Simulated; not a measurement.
# SiC (F-43m): C_i (6-fold void), q = −1, part 2 of 2

Aim: the structure, spin and electronic states of C_i (6-fold void) in SiC (F-43m) with charge −1. The model is a cell of 54 host atoms with 1 C put in.

Plane-wave PAW DFT, r2SCAN; relaxation and single points of a defect supercell at fixed charge in a uniform background.

So far: The starting structure; Geometry, r2SCAN.

### Step 2. Geometry, r2SCAN (continued)

Level of this step: plane-wave PAW DFT, r2SCAN; relaxation of all atoms of a defect supercell at fixed charge in a uniform background; PAW set soft_1.

The steps of the relaxation:

| step | energy less that of the first step (eV) | largest force component (eV/Å) |
| --- | --- | --- |
| 1 | 0.0000 | 4.2447 |
| 2 | -2.0307 | 2.7366 |
| 3 | -3.7257 | 3.7954 |
| 4 | -4.2457 | 1.4792 |
| 5 | -5.0105 | 0.6235 |
| 6 | -5.2235 | 0.7190 |
| 7 | -5.2589 | 0.6581 |
| 8 | -5.1751 | 1.9764 |
| 9 | -5.3132 | 0.2399 |
| 10 | -5.3217 | 0.0816 |
| 11 | -5.3214 | 0.1141 |
| 12 | -5.3229 | 0.0218 |
| 13 | -5.3230 | 0.0059 |

Relaxation steps 8, 11 were tried and not accepted.

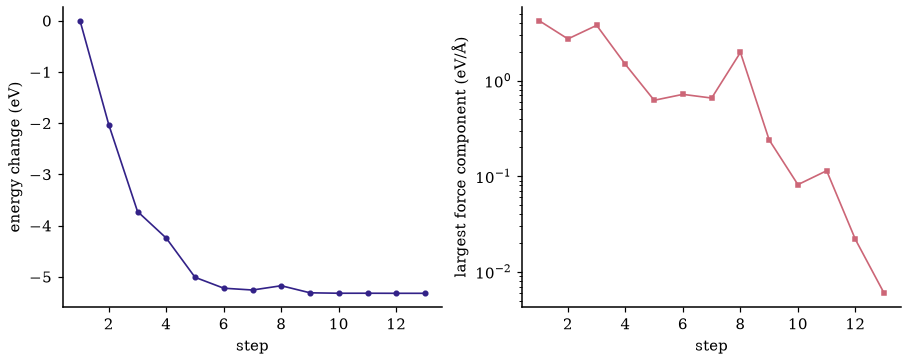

Energy and largest force along the relaxation.

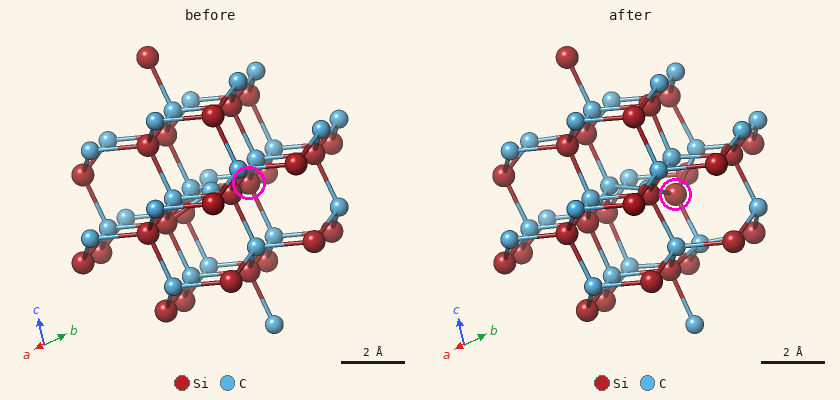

Before and after: the atoms that start within 5 Å of the centre. Si11, which moves most, is ringed if it is among them.

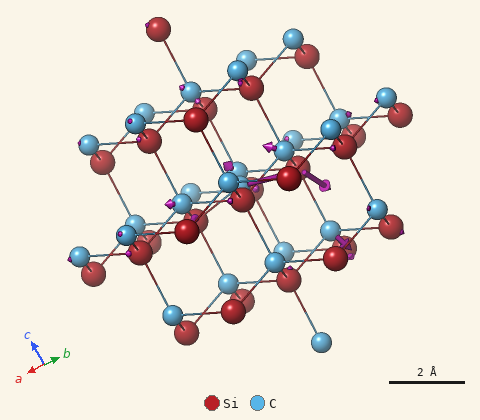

Displacements in the relaxation from the typed sites near the centre, exaggerated, the mean shift taken out; the longest in the cell stands for 0.67 Å.

The atoms that moved most (Å, from the sites as typed, ahead of the random displacement, the mean shift of all atoms taken out):

| atom | dx | dy | dz | length |
| --- | --- | --- | --- | --- |
| Si11 | -0.303 | -0.568 | -0.178 | 0.669 |
| C55 | 0.241 | -0.614 | -0.106 | 0.669 |
| C10 | -0.119 | -0.252 | 0.096 | 0.295 |
| C12 | 0.001 | 0.208 | -0.025 | 0.209 |
| C6 | 0.085 | 0.176 | 0.030 | 0.198 |
| C24 | -0.016 | 0.153 | 0.030 | 0.157 |
| Si23 | 0.070 | 0.051 | 0.074 | 0.114 |
| Si9 | -0.063 | -0.081 | 0.000 | 0.103 |

The largest force component ends at 0.0059 eV/Å, within the tolerance of 0.02 eV/Å. The energy fell by 5.32 eV, counted from the randomly displaced start.

Neighbours of C55 at the end:

| atom | distance (Å) |
| --- | --- |
| C12 | 1.553 |
| C6 | 1.672 |
| Si11 | 1.703 |
| Si29 | 2.118 |
| Si23 | 2.204 |
| C24 | 2.622 |
| C10 | 2.636 |
| Si27 | 2.697 |

Among the bonds that opened: Si11–C12 1.89 to 2.64 Å.

Among the atoms that came to bonding distance: C12–C55 1.55 Å (from 1.81).

### Step 3. Levels and charges at this geometry

This run also reports how far each state near the gap is spread, and the spin density at the nuclei.

Input file qm1_M1.point/input.yaml:

```yaml
crystal:
  checkpoint: "../qm1_M1.relax.run"
  host: checkpoint
total_charge: -1
basis:
  ecutwfc: 500
  xc_grid: 2
hamiltonian:
  xc: r2scan
  pseudopotentials: { kind: paw, paw: { folder: soft_1 } }
kpoints:
  mp_grid: { grid: [2, 2, 2], shift: [0.5, 0.5, 0.5] }
magnetization:
  spin_polarized: true
  initial_magnetization: 1
  spin_locking: { lock_magnetization: hard }
scf:
  occupations: { method: fixed }
  max_iter: 60
output:
  forces: true
  eigenvalues: true
  charged_corrections:
    epsilon: 7.06
    static_epsilon: 10.43
    defect_position: [0.208333, 0.208333, 0.708333]
  eigenstates: { localisation: true }
  populations: true
  efg: {}
  band_densities: [{ bands: [v1, v1] }, { bands: [c1, c1] }]
  write_density: true
  write_potential: true
  volumetric_format: npy
  elf: true
checkpoint:
  read: "../qm1_M1.relax.run"
  write: "../qm1_M1.point.run"
  compress: false
  write_wavefunctions: false
  write_every: 100000
```

Started as:

```bash
$ dft run input.yaml --threads 4 --pin off --max-ram 7536MiB --backend cpu --events-out ev --progress --plain --runs-dir out
```

Numbers of over 12 decimals in the logs are rounded to 6 here.

Output:

```text
[...]
crystal.checkpoint: the structure is that of <dir>, a `relax` run, at its step 13: its result, under r2scan at a charge of -1 e; 55 atoms read, 0 with a starting moment; crystal.structure_sha256 for this input is
[...]
Crystal: 55 atoms, lattice volume = 558.142 Å³
Basis set: ecut = 500 eV, 14163 PW (Γ), exchange–correlation on 144×144×144 points (8 copies of the dense FFT grid, shifted against one another)
Bands: 166, of which v1, the nominal top of the filled ones, is band 111 counted from 1 (110 counted from 0)
Symmetry: 1 space group operations
[...]
k-points: 4 of 8 (time reversal used)
[...]
Stability of the state it starts from, as read at its close in the collinear treatment: not read, because the mixer in use, unlike msr1, does not test its closes by its own steps (another_mixer); its run was given moments
Starting moments: Σ|m| = 1 μB on 55 of 55 sites; this step starts from the density that it was given
[...]
SCF iter   1: F=—  HF=-24298.385069 eV  |F-HF|=—  |Δ(HF+E_count)|=         —  Δρ=1.58e-6 (↑1.57e-6 ↓1.58e-6)  dr2=3.25e-8  dr2_τ=1.75e-10  dr2_m=8.39e-12  M=1.000 μB ∫|m|=1.104 μB  β_m=1.20  ethr=4.65e-11  ⟨swp⟩=3.0  Hψ=3099  notcnv=0
[...]
SCF iter   2: F=-24298.385069 eV  HF=-24298.385069 eV  |F-HF|=8.02e-9  |Δ(HF+E_count)|=   5.90e-9  Δρ=1.18e-6 (↑1.18e-6 ↓1.18e-6)  dr2=1.82e-8  dr2_τ=9.86e-11  dr2_m=9.29e-13  M=1.000 μB ∫|m|=1.104 μB  ethr=1.47e-11  ⟨swp⟩=7.0  Hψ=6403  notcnv=0
SCF 1 converged in 2 iterations: F = -24298.385069 eV  dr2 = 1.82e-8
[...]
this state was not tested for a lower state beside it, because the mixer in use, unlike msr1, does not test its closes by its own steps (another_mixer; see scf.mixing.algorithm and scf.lower_state_search)
SCF converged after 2 iterations
Magnetization: 1.0000 μB (111.0000 up, 110.0000 down)
Absolute magnetization: 1.1074 μB (∫|ρ↑−ρ↓|, with the PAW one-centre terms)
[...]
Per-site moments (μB) at R_I (Å): [(0.00449263, 0.753474), (0.0020812, 0.771969), (0.00205935, 0.771969), [... 52 left out ...]
Free energy (F): -24298.385069 eV
[...]
Internal energy: -24298.385069 eV  (E = F + TS)
E sigma→0 (E₀):  -24298.385069 eV
Fermi energy:    11.376722 (↑ 11.376722, ↓ 10.464890) eV
[...]
--- Forces (eV/Å), atoms counted from 1 ---
  atom   1  Si     0.00067962     0.00238461    -0.00165739
  atom   2  C      0.00052084     0.00121389     0.00023683
  [... 3 atoms left out ...]
  atom   6  C      0.00019259    -0.00216565     0.00041378
  [... 4 atoms left out ...]
  atom  11  Si    -0.00275848    -0.00494133    -0.00122227
  atom  12  C      0.00074328     0.00072725     0.00003801
  [... 9 atoms left out ...]
  atom  22  C     -0.00046687     0.00014849     0.00117852
  atom  23  Si    -0.00510481     0.00209226    -0.00449773
  atom  24  C      0.00001711     0.00384116     0.00058099
  [... 2 atoms left out ...]
  atom  27  Si     0.00249602     0.00142650    -0.00138101
  atom  28  C      0.00075319    -0.00169082     0.00207307
  atom  29  Si    -0.00122225     0.00031737     0.00590343
  [... 25 atoms left out ...]
  atom  55  C      0.00211266    -0.00132445     0.00268324
  max |Σ_I F_I| component: 3.16e-3 eV/Å
--- PAW observables at the nuclei: V_zz in 10²¹ V/m², potentials from the cell's mean, atoms counted from 1 ---
  [... 10 lines on atoms farther from the defect left out ...]
  atom   6  C  V_zz =    +2.375184   η = 0.8780   by run symmetry: allowed
            electrostatic potential = -417.813500 V   contact ρ = 865.972318 e/Å³   contact ρ_s (e/Å³): all electrons +0.171720, valence +0.191326
  [... 8 lines on atoms farther from the defect left out ...]
  atom  11  Si V_zz =    +8.225688   η = 0.4573   by run symmetry: allowed
[...]
atom  12  C  V_zz =    +2.510458   η = 0.1701   by run symmetry: allowed
[...]
atom  22  C  V_zz =    +0.181241   η = 0.6241   by run symmetry: allowed
[...]
atom  23  Si V_zz =    +1.954458   η = 0.2223   by run symmetry: allowed
[...]
atom  24  C  V_zz =    -0.466436   η = 0.0469   by run symmetry: allowed
[...]
atom  27  Si V_zz =    +1.734636   η = 0.1892   by run symmetry: allowed
[...]
atom  28  C  V_zz =    +0.253892   η = 0.5575   by run symmetry: allowed
[...]
atom  29  Si V_zz =    +1.647121   η = 0.6972   by run symmetry: allowed
[...]
atom  55  C  V_zz =    +5.214270   η = 0.7714   by run symmetry: allowed
[...]
--- Charged-cell corrections in eV (Makov–Payne, q = -1.000 e, ε = 7.060 of the electrons, 10.430 with the ions) ---
[...]
E_corr1          = +0.357746  (monopole, q²α_M/2εL)
  F Makov-Payne    = n/a  (the rows are of the electrons' constant alone; dft place-levels tells what screens the charge)
[...]
--- Band table (eV; the first three rows and the last of 8) ---
[...]
[... further k-points left out ...]
--- Löwdin populations: 55 sites ---
  site symbol       q [e]    m [muB]
     0     Si      2.9477     0.0162
     1      C      4.9896     0.0034
  [... 3 atoms left out ...]
     5      C      4.7512     0.0340
  [... 4 atoms left out ...]
    10     Si      2.9810     0.2760
    11      C      4.7440     0.0064
  [... 9 atoms left out ...]
    21      C      4.9842     0.0074
    22     Si      2.9013     0.0157
    23      C      4.9967     0.0057
  [... 2 atoms left out ...]
    26     Si      2.9354     0.0054
    27      C      4.9805     0.0050
    28     Si      2.8901     0.0031
  [... 25 atoms left out ...]
    54      C      4.5662     0.0728
  spilling = 0.011116 (of n_electrons = 221.000000)
--- Band densities, each state counted as filled ---
  window                                       electrons  max residual (eV)  cut levels
  bands: [v1, v1]                    1.000000 + 1.000000             4.3e-5           0
  bands: [c1, c1]                    1.000000 + 1.000000             5.8e-5           0
```

It took 51 s on 4 threads of Intel Xeon Platinum 8259CL at 2.50GHz (Skylake/Cascade Lake), shared host; peak memory 2.8 GiB.

From eigenstates.tsv, first k-point; energies on the run's zero. The participation number counts the atoms that a state is spread over, of 55; bands count from 0.

| spin | band | energy (eV) | occupation | participation | largest share on | share |
| --- | --- | --- | --- | --- | --- | --- |
| down | 104 | 8.803 | 1.00 | 40.1 | C26 | 0.05 |
| down | 105 | 8.851 | 1.00 | 38.1 | C30 | 0.05 |
| down | 106 | 9.266 | 1.00 | 38.3 | C34 | 0.05 |
| down | 107 | 9.321 | 1.00 | 38.4 | C30 | 0.04 |
| down | 108 | 9.895 | 1.00 | 8.6 | C55 | 0.30 |
| down | 109 | 10.255 | 1.00 | 10.3 | C55 | 0.23 |
| down | 110 | 11.796 | 0.00 | 20.1 | Si11 | 0.17 |
| down | 111 | 12.402 | 0.00 | 49.8 | Si3 | 0.03 |
| down | 112 | 12.531 | 0.00 | 47.3 | Si43 | 0.04 |
| down | 113 | 12.787 | 0.00 | 47.6 | Si11 | 0.04 |
| down | 114 | 13.044 | 0.00 | 51.7 | Si7 | 0.03 |
| up | 105 | 8.833 | 1.00 | 38.1 | C18 | 0.05 |
| up | 106 | 9.249 | 1.00 | 38.2 | C34 | 0.05 |
| up | 107 | 9.296 | 1.00 | 38.4 | C30 | 0.05 |
| up | 108 | 9.784 | 1.00 | 9.8 | C55 | 0.27 |
| up | 109 | 10.159 | 1.00 | 11.0 | C55 | 0.22 |
| up | 110 | 10.944 | 1.00 | 13.4 | Si11 | 0.22 |
| up | 111 | 12.352 | 0.00 | 49.9 | Si3 | 0.03 |
| up | 112 | 12.476 | 0.00 | 47.8 | Si43 | 0.04 |
| up | 113 | 12.673 | 0.00 | 47.7 | Si39 | 0.03 |
| up | 114 | 12.993 | 0.00 | 51.1 | Si11 | 0.03 |
| up | 115 | 13.238 | 0.00 | 43.0 | Si17 | 0.04 |

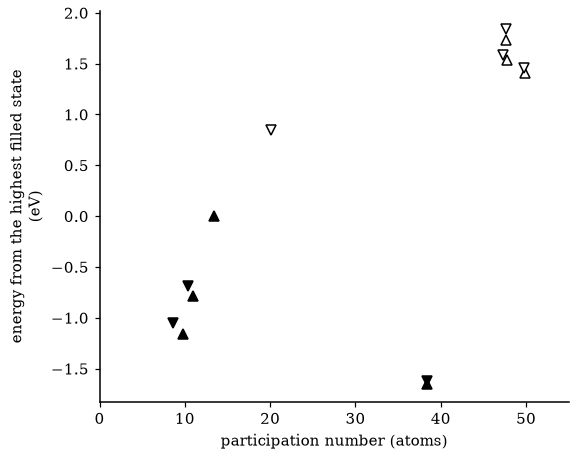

States next to the filling edge at the first k-point: energy against spread. Filled marks are occupied, open marks empty; triangles up and down are the spins.

Under r2SCAN at the first k-point of a 2×2×2 shifted mesh, the highest filled state is spin up, spread over 13 of 55 atoms, and the lowest empty one, 0.85 eV above it, is spin down, spread over 20 of 55 atoms.

Löwdin populations of the atoms near the centre, and their excess over far atoms of the same element, which can also hold differences between inequivalent host sites (the log counts sites from 0):

| atom | distance from the centre (Å) | electrons | excess |
| --- | --- | --- | --- |
| C55 | 0.66 | 4.566 | -0.415 |
| C6 | 1.71 | 4.751 | -0.230 |
| Si23 | 1.74 | 2.901 | -0.057 |
| C12 | 1.75 | 4.744 | -0.237 |
| Si29 | 1.79 | 2.890 | -0.068 |
| C24 | 1.96 | 4.997 | 0.016 |
| Si11 | 2.32 | 2.981 | 0.023 |
| Si27 | 2.78 | 2.935 | -0.023 |

The largest moments in the atoms' spheres: Si11 0.05, C10 0.04, C55 0.03, C6 0.02, C48 0.02, C18 0.01 μB.

Isotropic hyperfine couplings from the contact spin densities (Fermi contact term with core polarisation, no dipolar part), the largest:

| atom | isotope | distance from the centre (Å) | contact spin density (e/Å³) | A (MHz) |
| --- | --- | --- | --- | --- |
| Si11 | 29Si | 2.32 | 1.98 | -260.7 |
| C10 | 13C | 3.11 | 0.313 | 52.2 |
| C18 | 13C | 4.69 | 0.266 | 44.2 |
| C48 | 13C | 3.65 | 0.176 | 29.4 |
| C6 | 13C | 1.71 | 0.172 | 28.6 |
| Si5 | 29Si | 3.48 | 0.213 | -28.0 |
| C55 | 13C | 0.66 | 0.159 | 26.4 |
| C38 | 13C | 4.18 | 0.125 | 20.8 |
| C52 | 13C | 5.18 | 0.104 | 17.3 |
| Si9 | 29Si | 4.28 | 0.129 | -17.0 |

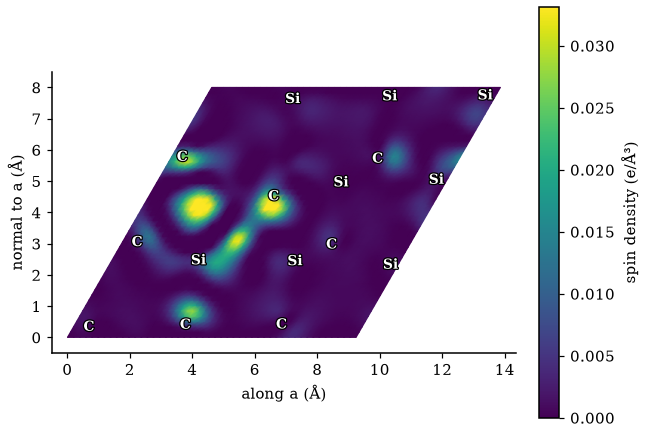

Spin density in the ab plane at fractional z = 0.708, through the centre, with atoms of Si and C within 0.45 Å of it.

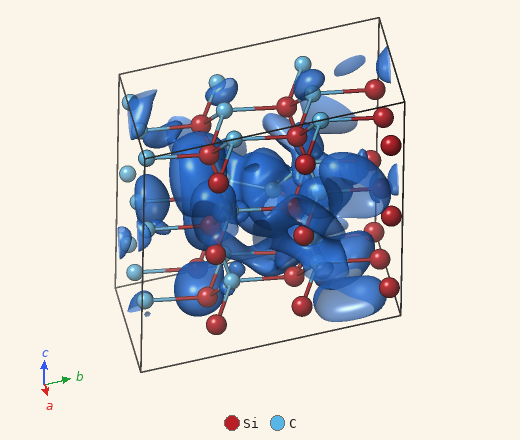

Surface of spin density = 0.003 e/Å³, which holds about 70 % of the integral of its size. Bonds to atoms that aren't drawn are left out.

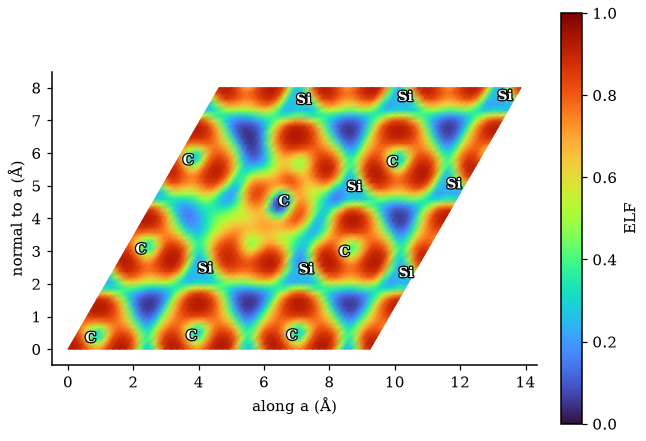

ELF in the ab plane at fractional z = 0.708, through the centre, with atoms of Si and C within 0.45 Å of it. It is the smooth field of the valence electrons, not physical close to the nuclei.

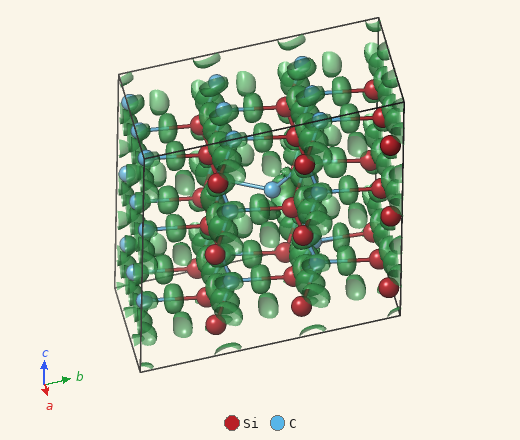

Surface of ELF = 0.85. Bonds to atoms that aren't drawn are left out.

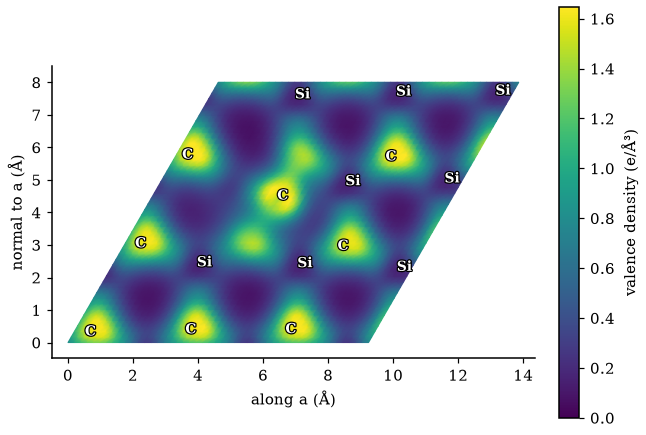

Valence density in the ab plane at fractional z = 0.708, through the centre, with atoms of Si and C within 0.45 Å of it. It is the smooth field of the valence electrons, not physical close to the nuclei.

### Step 4. Outcome

- charge: −1
- total moment: 1.00 μB, locked in the input
- energy gained in the first finished relaxation of this state as set up: 5.32 eV, from the start as set up
- largest displacement from the places given at the start: 0.67 Å
- neighbours of C55: C 1.55, C 1.67, Si 1.70, Si 2.12, Si 2.20, C 2.62, C 2.64 Å
- highest filled state at the first k-point: spin up, spread over 13 of 55 atoms
- lowest empty state at the first k-point: 0.85 eV above it, spin down, spread over 20 of 55 atoms
- largest contact hyperfine coupling: -261 MHz (29Si, Si11)

**Reading.** At charge −1 the cell relaxes by 5.32 eV from its start (a figure that depends in part on that start) in its first finished relaxation; after the last one (r2SCAN) atoms stand up to 0.67 Å from the places given at the start; at the first k-point the highest filled state is spread over 13 of 55 atoms and the lowest empty one lies 0.85 eV above it. The energy fell by 5.323 eV from the randomly displaced start; against the sites as typed, Si11 ends farthest off, by 0.67 Å, once the mean shift is taken out. C55 ends 0.66 Å from where it was put, so the defect's name tells the start alone. What this leaves open: r2SCAN makes the gap too small and tends to spread out bound carriers.

[Logs are printed without paths, hosts, clocks, repeated set-up lines and the standing remarks that a program may print on its own settings, such as how far it seeks lower states.]

[Hosts, paths, dates, database ids (printed as entryN), source tags and the programs' standing remarks are cut or masked in the printed files.]

[A defect's name tells the site on which it was built; relaxed atoms can leave that site.]

[For some hosts the program warned that the k-mesh of the response run may be too coarse for force constants and the static dielectric constant; such warnings are not shown here.]
